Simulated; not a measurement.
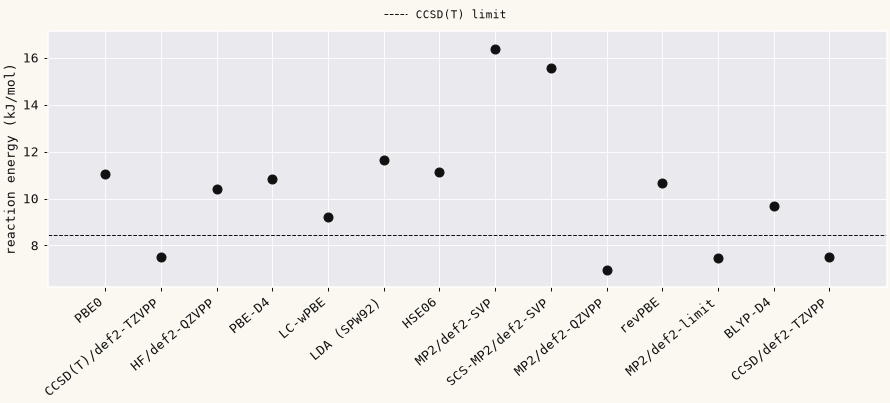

Electronic reaction energy of Si₃NH₆Br ([SiH3]N([SiH3])[Si]Br) [singlet] + BBr₂Cl (ClB(Br)Br) → Si₃NH₆Cl ([SiH3]N([SiH3])[Si]Cl) [singlet] + BBr₃ (BrB(Br)Br) (SMILES in brackets) at several levels (functionals in def2-TZVPP unless a basis is named), isolated molecules at PBE0-D4 triple-zeta geometries, minima by their frequencies, no zero-point or thermal terms. The line is frozen-core CCSD(T) at the basis limit (MP2 extrapolated from triple and quadruple zeta, plus CCSD(T) less MP2 in a smaller set). No dispersion term is added to PBE0, LC-wPBE, HSE06 and revPBE. The distance of CCSD(T)/def2-TZVPP, MP2/def2-SVP, SCS-MP2/def2-SVP, MP2/def2-QZVPP and CCSD/def2-TZVPP to the limit includes basis error.

**What do zero-point energy and temperature add?**

Zero-point change −0.5 kJ/mol; at 298.15 K and 1 bar the CCSD(T) limit plus thermal terms gives an enthalpy of reaction of 8.0 and a free energy of 10.6 kJ/mol (harmonic PBE0-D4 modes, ideal gas).

**Give the values.**

```tsv
level	kJ/mol	less CCSD(T) limit
PBE0	11.0	2.6
CCSD(T)/def2-TZVPP	7.5	−0.9
HF/def2-QZVPP	10.4	2.0
PBE-D4	10.8	2.4
LC-wPBE	9.2	0.8
LDA (SPW92)	11.7	3.2
HSE06	11.1	2.7
MP2/def2-SVP	16.4	7.9
SCS-MP2/def2-SVP	15.6	7.1
MP2/def2-QZVPP	7.0	−1.5
revPBE	10.7	2.2
MP2/def2-limit	7.5	−1.0
BLYP-D4	9.7	1.2
CCSD/def2-TZVPP	7.5	−0.9
CCSD(T) limit	8.4	0.0
```

Caveats: no scalar relativity up to krypton; outer-core shells are correlated without core-valence functions, which makes the correlated values less sure; one conformer of each flexible molecule.
